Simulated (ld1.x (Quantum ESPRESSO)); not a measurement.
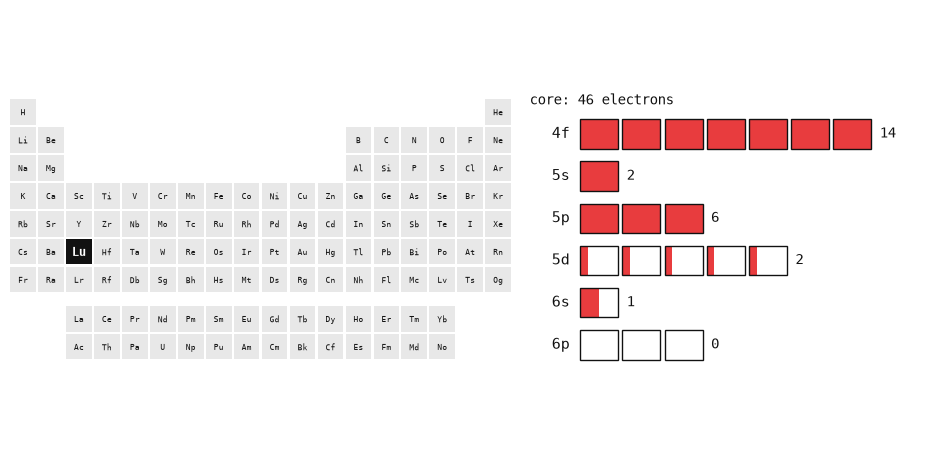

Left, the place of lutetium in the periodic table; right, the valence shells of the reference configuration: a box for each of the 2l + 1 orbitals, shaded by the share of the shell that is filled, with the electron count at the right.

## Lu: pseudopotential generation (part 1 of 2)

Lutetium (Lu, Z = 71), core [Kr] 4d10, reference valence 4f14 5s2 5p6 5d2 6s1 6p0, valence charge 25. Computed at this level: PAW potential, LDA (PZ), scalar-relativistic, made with ld1.x (Quantum ESPRESSO) 7.5.

The program's output:
```
     Program LD1 v.7.5
     --------------------------- All-electron run ----------------------------

     Lu
     scalar relativistic calculation

     atomic number is 71.00
     dft =PZ   lsd =0 sic =0 latt =0  beta=0.20 tr2=1.0E-14
     Exchange-correlation= PZ
                           (   1   1   0   0   0   0   0)
     mesh =1271 r(mesh) = 100.71756 a.u. xmin = -7.00 dx = 0.01250
     1 Ry =  13.60569312 eV, c = 137.03599908

     n l     nl                  e(Ry)          e(Ha)          e(eV)
     1 0     1S 1( 2.00)     -4644.4224     -2322.2112    -63190.5858
     2 0     2S 1( 2.00)      -790.6144      -395.3072    -10756.8571
     2 1     2P 1( 6.00)      -695.7802      -347.8901     -9466.5717
     3 0     3S 1( 2.00)      -179.0759       -89.5379     -2436.4515
     3 1     3P 1( 6.00)      -150.6222       -75.3111     -2049.3201
     4 0     4S 1( 2.00)       -35.5441       -17.7720      -483.6015
     4 1     4P 1( 6.00)       -26.2027       -13.1013      -356.5054
     3 2     3D 1(10.00)      -116.4059       -58.2030     -1583.7831
     5 0     5S 1( 2.00)        -4.4215        -2.2107       -60.1572
     5 1     5P 1( 6.00)        -2.2657        -1.1329       -30.8268
     4 2     4D 1(10.00)       -14.0189        -7.0094      -190.7368
     4 3     4F 1(14.00)        -0.6486        -0.3243        -8.8251
     5 2     5D 1( 2.00)        -0.1092        -0.0546        -1.4857
     6 0     6S 1( 1.00)        -0.3372        -0.1686        -4.5875
     6 1     6P 1( 0.00)        -0.1011        -0.0506        -1.3758

     final scf error:  6.3E-15 reached in  36 iterations

     Etot =  -29108.831661 Ry,  -14554.415830 Ha, -396045.830745 eV

     Ekin =   31803.287559 Ry,   15901.643780 Ha,  432705.770836 eV
     Encl =  -71757.646816 Ry,  -35878.823408 Ha, -976312.521811 eV
     Eh   =   11428.270223 Ry,    5714.135111 Ha,  155489.537577 eV
     Exc  =    -582.742627 Ry,    -291.371313 Ha,   -7928.617347 eV

     normalization and overlap integrals

     s(1S/1S) =  1.000000  <r> =   0.0193  <r2> =    0.0005  r(max) =   0.0121
     s(2S/2S) =  1.000000  <r> =   0.0819  <r2> =    0.0079  r(max) =   0.0698
     s(2P/2P) =  1.000000  <r> =   0.0729  <r2> =    0.0065  r(max) =   0.0564
     s(3S/3S) =  1.000000  <r> =   0.2128  <r2> =    0.0518  r(max) =   0.1969
     s(3P/3P) =  1.000000  <r> =   0.2125  <r2> =    0.0523  r(max) =   0.1944
     s(4S/4S) =  1.000000  <r> =   0.4782  <r2> =    0.2583  r(max) =   0.4437
     s(4P/4P) =  1.000000  <r> =   0.5081  <r2> =    0.2939  r(max) =   0.4664
     s(3D/3D) =  1.000000  <r> =   0.1925  <r2> =    0.0435  r(max) =   0.1572
     s(5S/5S) =  1.000000  <r> =   1.1720  <r2> =    1.5489  r(max) =   1.0380
     s(5P/5P) =  1.000000  <r> =   1.4009  <r2> =    2.2418  r(max) =   1.1910
     s(4D/4D) =  1.000000  <r> =   0.5477  <r2> =    0.3484  r(max) =   0.4782
     s(4F/4F) =  1.000000  <r> =   0.7261  <r2> =    0.7067  r(max) =   0.4664
     s(5D/5D) =  1.000000  <r> =   3.1337  <r2> =   12.8349  r(max) =   1.9152
     s(6S/6S) =  1.000000  <r> =   3.6915  <r2> =   15.6000  r(max) =   3.0797
     s(6P/6P) =  1.000000  <r> =   5.5288  <r2> =   35.5684  r(max) =   4.4252

     ------------------------ End of All-electron run ------------------------

     --------------------- Generating PAW atomic setup --------------------

      Generating local potential from pseudized AE potential:
      Matching radius rcloc =   1.7000
      Enforcing V''(0)=0 (lloc=-2)

      Local pseudo, rcloc= 1.711 Estimated cut-off energy=    10.95 Ry

      Computing core charge for nlcc:

       r > 0.81 : true rho core
      Core charge pseudized with two Bessel functions
      Integrated core pseudo-charge :  22.15
      Wfc-us  5S rcutus= 1.669  Estimated cut-off energy=    19.10 Ry
      Wfc-us  6S rcutus= 1.669  Estimated cut-off energy=    36.60 Ry
      Wfc-us  5P rcutus= 2.618  Estimated cut-off energy=    12.76 Ry
      Wfc-us  6P rcutus= 2.618  Estimated cut-off energy=    23.99 Ry
      Wfc-us  5D rcutus= 2.822  Estimated cut-off energy=    14.24 Ry
      Wfc-us  5D rcutus= 2.822  Estimated cut-off energy=    17.33 Ry
      Wfc-us  4F rcutus= 0.850  Estimated cut-off energy=   217.56 Ry
      Wfc-us  4F rcutus= 0.850  Estimated cut-off energy=   245.94 Ry

     Required augmentation: BESSEL   radius:    0.600000
     Suggested rho cutoff for augmentation: 420.40 Ry

     Estimated PAW energy =-1062.123730 Ryd

     The PAW screened D coefficients
     3.19951     1.00650     0.00000     0.00000     0.00000     0.00000
     0.00000     0.00000
     1.00650     0.28508     0.00000     0.00000     0.00000     0.00000
     0.00000     0.00000
     0.00000     0.00000    -1.27120     0.42043     0.00000     0.00000
     0.00000     0.00000
     0.00000     0.00000     0.42043     0.08255     0.00000     0.00000
     0.00000     0.00000
     0.00000     0.00000     0.00000     0.00000    -0.07440    -0.03935
     0.00000     0.00000
     0.00000     0.00000     0.00000     0.00000    -0.03935    -0.01106
     0.00000     0.00000
     0.00000     0.00000     0.00000     0.00000     0.00000     0.00000
   -16.09240    -8.44069
     0.00000     0.00000     0.00000     0.00000     0.00000     0.00000
    -8.44069    -4.81681

     The PAW descreened D coefficients (US)
   -12.50954    -3.98463     0.00000     0.00000     0.00000     0.00000
     0.00000     0.00000
    -3.98463    -1.33942     0.00000     0.00000     0.00000     0.00000
     0.00000     0.00000
     0.00000     0.00000    15.75857    -6.06760     0.00000     0.00000
     0.00000     0.00000
     0.00000     0.00000    -6.06760    -7.50841     0.00000     0.00000
     0.00000     0.00000
     0.00000     0.00000     0.00000     0.00000     4.30698     3.71611
     0.00000     0.00000
     0.00000     0.00000     0.00000     0.00000     3.71611     3.19212
     0.00000     0.00000
     0.00000     0.00000     0.00000     0.00000     0.00000     0.00000
    -8.14291    -3.48338
     0.00000     0.00000     0.00000     0.00000     0.00000     0.00000
    -3.48338    -1.46024

     ------------------- End of pseudopotential generation -------------------

     --------------------------- All-electron run ----------------------------

     Lu
     scalar relativistic calculation

     atomic number is 71.00
     dft = SLA  PZ   NOGX NOGC   lsd =0 sic =0 latt =0  beta=0.20 tr2=1.0E-14
     Exchange-correlation=  SLA  PZ   NOGX NOGC
                           (   1   1   0   0   0   0   0)
     mesh =1271 r(mesh) = 100.71756 a.u. xmin = -7.00 dx = 0.01250
     1 Ry =  13.60569312 eV, c = 137.03599908

     n l     nl                  e(Ry)          e(Ha)          e(eV)
     1 0     1S 1( 2.00)     -4644.4224     -2322.2112    -63190.5858
     2 0     2S 1( 2.00)      -790.6144      -395.3072    -10756.8571
     2 1     2P 1( 6.00)      -695.7802      -347.8901     -9466.5717
     3 0     3S 1( 2.00)      -179.0759       -89.5379     -2436.4515
     3 1     3P 1( 6.00)      -150.6222       -75.3111     -2049.3201
     4 0     4S 1( 2.00)       -35.5441       -17.7720      -483.6015
     4 1     4P 1( 6.00)       -26.2027       -13.1013      -356.5054
     3 2     3D 1(10.00)      -116.4059       -58.2030     -1583.7831
     5 0     5S 1( 2.00)        -4.4215        -2.2107       -60.1572
     5 1     5P 1( 6.00)        -2.2657        -1.1329       -30.8268
     4 2     4D 1(10.00)       -14.0189        -7.0094      -190.7368
     4 3     4F 1(14.00)        -0.6486        -0.3243        -8.8251
     5 2     5D 1( 2.00)        -0.1092        -0.0546        -1.4857
     6 0     6S 1( 1.00)        -0.3372        -0.1686        -4.5875
     6 1     6P 1( 0.00)        -0.1011        -0.0506        -1.3758

     final scf error:  6.3E-15 reached in  36 iterations

     Etot =  -29108.831661 Ry,  -14554.415830 Ha, -396045.830745 eV

     Ekin =   31803.287559 Ry,   15901.643780 Ha,  432705.770836 eV
     Encl =  -71757.646816 Ry,  -35878.823408 Ha, -976312.521811 eV
     Eh   =   11428.270223 Ry,    5714.135111 Ha,  155489.537577 eV
     Exc  =    -582.742627 Ry,    -291.371313 Ha,   -7928.617347 eV

     normalization and overlap integrals

     s(1S/1S) =  1.000000  <r> =   0.0193  <r2> =    0.0005  r(max) =   0.0121
     s(2S/2S) =  1.000000  <r> =   0.0819  <r2> =    0.0079  r(max) =   0.0698
     s(2P/2P) =  1.000000  <r> =   0.0729  <r2> =    0.0065  r(max) =   0.0564
     s(3S/3S) =  1.000000  <r> =   0.2128  <r2> =    0.0518  r(max) =   0.1969
     s(3P/3P) =  1.000000  <r> =   0.2125  <r2> =    0.0523  r(max) =   0.1944
     s(4S/4S) =  1.000000  <r> =   0.4782  <r2> =    0.2583  r(max) =   0.4437
     s(4P/4P) =  1.000000  <r> =   0.5081  <r2> =    0.2939  r(max) =   0.4664
     s(3D/3D) =  1.000000  <r> =   0.1925  <r2> =    0.0435  r(max) =   0.1572
     s(5S/5S) =  1.000000  <r> =   1.1720  <r2> =    1.5489  r(max) =   1.0380
     s(5P/5P) =  1.000000  <r> =   1.4009  <r2> =    2.2418  r(max) =   1.1910
     s(4D/4D) =  1.000000  <r> =   0.5477  <r2> =    0.3484  r(max) =   0.4782
     s(4F/4F) =  1.000000  <r> =   0.7261  <r2> =    0.7067  r(max) =   0.4664
     s(5D/5D) =  1.000000  <r> =   3.1337  <r2> =   12.8349  r(max) =   1.9152
     s(6S/6S) =  1.000000  <r> =   3.6915  <r2> =   15.6000  r(max) =   3.0797
     s(6P/6P) =  1.000000  <r> =   5.5288  <r2> =   35.5684  r(max) =   4.4252

     ------------------------ End of All-electron run ------------------------

     Computing logarithmic derivative in   3.09903
     Computing logarithmic derivative in   3.09903
     Computing the partial wave expansion
     R is outside the sphere for l=    0 j= 0.00
     R is outside the sphere for l=    0 j= 0.00
     R is outside the sphere for l=    1 j= 0.00
     R is outside the sphere for l=    1 j= 0.00
     R is outside the sphere for l=    2 j= 0.00
     R is outside the sphere for l=    2 j= 0.00
     R is outside the sphere for l=    3 j= 0.00
     R is outside the sphere for l=    3 j= 0.00

     ---------------------- Testing the pseudopotential ----------------------

     Lu
     scalar relativistic calculation

     atomic number is 71.00   valence charge is 25.00
     dft = SLA  PZ   NOGX NOGC   lsd =0 sic =0 latt =0  beta=0.20 tr2=1.0E-14
     mesh =1271 r(mesh) = 100.71756 xmin = -7.00 dx = 0.01250

     n l     nl             e AE (Ry)        e PS (Ry)    De AE-PS (Ry)
     4 3     4F   1(14.00)       -0.64864       -0.64865        0.00001
     1 0     5S   1( 2.00)       -4.42147       -4.42149        0.00002
     2 1     5P   1( 6.00)       -2.26573       -2.26572       -0.00001
     3 2     5D   1( 2.00)       -0.10920       -0.10920       -0.00000
     2 0     6S   1( 1.00)       -0.33718       -0.33718        0.00000
     3 1     6P   1( 0.00)       -0.10112       -0.10113        0.00001

     eps = 1.1E-15  iter = 13

     Etot =  -29108.831661 Ry,  -14554.415830 Ha, -396045.830745 eV
     Etotps = -1062.123732 Ry,    -531.061866 Ha,  -14450.929560 eV

     Ekin =     985.882654 Ry,     492.941327 Ha,   13413.616850 eV
     Encl =   -1996.480484 Ry,    -998.240242 Ha,  -27163.500788 eV
     Ehrt =     531.216685 Ry,     265.608343 Ha,    7227.571200 eV
     Ecxc =    -582.742588 Ry,    -291.371294 Ha,   -7928.616822 eV
     (Ecc =     -83.357231 Ry,     -41.678615 Ha,   -1134.132898 eV)

     ---------------------- End of pseudopotential test ----------------------
```

Output of the test run (extracts):
```
     ---------------------- Testing the pseudopotential ----------------------

     Lu
     scalar relativistic calculation

     atomic number is 71.00   valence charge is 25.00
     dft =SLA  PZ   NOGX NOGC   lsd =0 sic =0 latt =0  beta=0.20 tr2=1.0E-14
     mesh =1271 r(mesh) = 100.71756 xmin = -7.00 dx = 0.01250

     n l     nl             e AE (Ry)        e PS (Ry)    De AE-PS (Ry)
     4 3     4F   1(14.00)       -0.64864       -0.64865        0.00001
     1 0     5S   1( 2.00)       -4.42147       -4.42149        0.00002
     2 1     5P   1( 6.00)       -2.26573       -2.26572       -0.00001
     3 2     5D   1( 2.00)       -0.10920       -0.10920       -0.00000
     2 0     6S   1( 1.00)       -0.33718       -0.33718        0.00000
     3 1     6P   1( 0.00)       -0.10112       -0.10113        0.00001

     eps = 1.0E-15  iter = 13

     Etot =  -29108.831661 Ry,  -14554.415830 Ha, -396045.830744 eV
     Etotps = -1062.123732 Ry,    -531.061866 Ha,  -14450.929560 eV

     Ekin =     985.882654 Ry,     492.941327 Ha,   13413.616851 eV
     Encl =   -1996.480484 Ry,    -998.240242 Ha,  -27163.500789 eV
     Ehrt =     531.216685 Ry,     265.608343 Ha,    7227.571200 eV
     Ecxc =    -582.742588 Ry,    -291.371294 Ha,   -7928.616822 eV
     (Ecc =     -83.357231 Ry,     -41.678615 Ha,   -1134.132898 eV)

     ---------------------- End of pseudopotential test ----------------------

     ---------------------- Testing the pseudopotential ----------------------

     Lu
     scalar relativistic calculation

     atomic number is 71.00   valence charge is 25.00
     dft =SLA  PZ   NOGX NOGC   lsd =0 sic =0 latt =0  beta=0.20 tr2=1.0E-14
     mesh =1271 r(mesh) = 100.71756 xmin = -7.00 dx = 0.01250

     n l     nl             e AE (Ry)        e PS (Ry)    De AE-PS (Ry)
     4 3     4F   1(14.00)       -0.72079       -0.72666        0.00587  !
     1 0     5S   1( 2.00)       -4.49721       -4.51706        0.01986  !
     2 1     5P   1( 6.00)       -2.33576       -2.32453       -0.01123  !
     3 2     5D   1( 1.00)       -0.14105       -0.13730       -0.00375
     2 0     6S   1( 2.00)       -0.35336       -0.35530        0.00194
     3 1     6P   1( 0.00)       -0.10286       -0.11294        0.01007  !

     eps = 5.4E-15  iter = 20

     Etot =  -29109.052365 Ry,  -14554.526183 Ha, -396048.833585 eV
     Etotps = -1062.347170 Ry,    -531.173585 Ha,  -14453.969580 eV
     dEtot_ae =      -0.220705 Ry
     dEtot_ps =      -0.223437 Ry,   Delta E=       0.002733 Ry

     Ekin =     984.608748 Ry,     492.304374 Ha,   13396.284465 eV
     Encl =   -1993.793412 Ry,    -996.896706 Ha,  -27126.941313 eV
     Ehrt =     529.470615 Ry,     264.735308 Ha,    7203.814706 eV
     Ecxc =    -582.633120 Ry,    -291.316560 Ha,   -7927.127437 eV
     (Ecc =     -83.357231 Ry,     -41.678615 Ha,   -1134.132898 eV)

     ---------------------- End of pseudopotential test ----------------------
```

(Continued in part 2.) Outcome of the run: generated, but the overlap operator is not positive, so unusable.

Cost: the run behind this took 2.7 s of wall time on one thread (processor not recorded).
